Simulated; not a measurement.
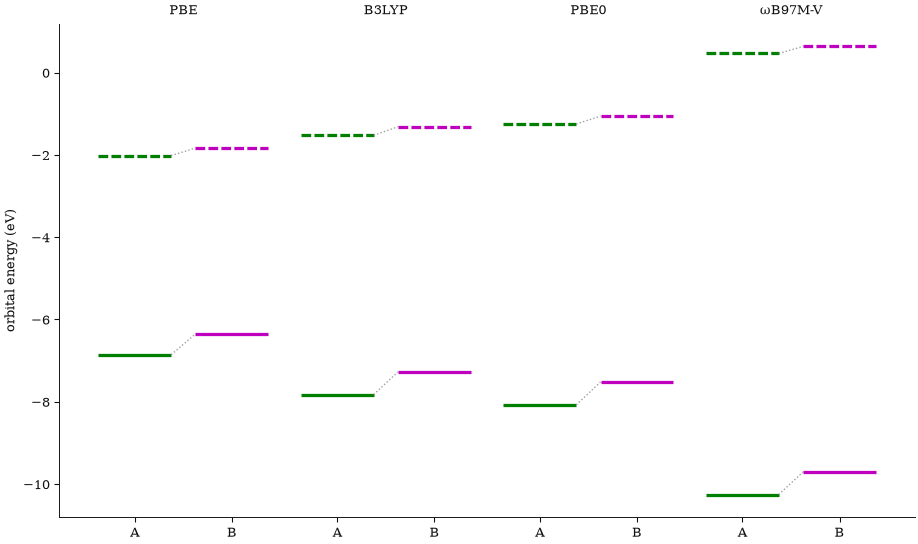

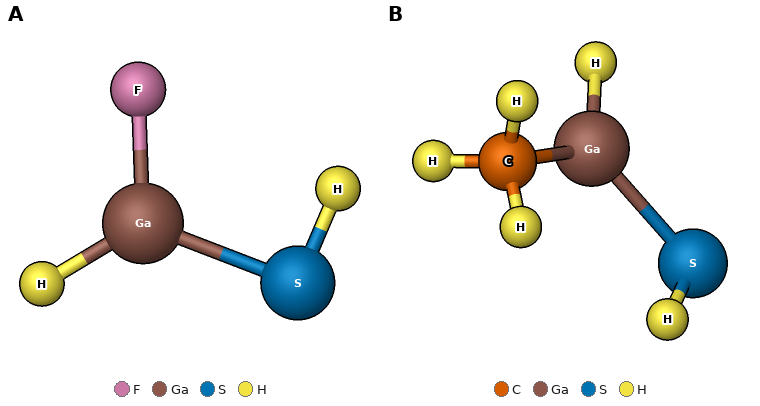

One change: A, GaH₂SF (SMILES [F][GaH][SH]), becomes B, CH₅GaS (SMILES [CH3][GaH][SH]). F on Ga is replaced by CH₃. HOMO (solid) and LUMO (dashed) computed in def2-TZVPP at PBE0-D4/def2-TZVP geometries, both minima by their frequencies, gas phase. Empty levels above zero depend strongly on the basis.

### What does the change do to HOMO and LUMO?

PBE: the HOMO rises by 0.50 eV, the LUMO rises by 0.18 eV, and the separation goes from 4.84 to 4.52 eV. B3LYP: the HOMO rises by 0.55 eV, the LUMO rises by 0.21 eV, and the separation goes from 6.30 to 5.96 eV. PBE0: the HOMO rises by 0.56 eV, the LUMO rises by 0.19 eV, and the separation goes from 6.83 to 6.46 eV. ωB97M-V: the HOMO rises by 0.55 eV, the LUMO rises by 0.17 eV, and the separation goes from 10.72 to 10.34 eV.

### Do the functionals agree on the effect?

They agree on the direction for both levels; the HOMO shift lies between 0.50 and 0.56 eV and the LUMO shift between 0.17 and 0.21 eV, while the separations themselves differ by up to 5.9 eV between functionals.
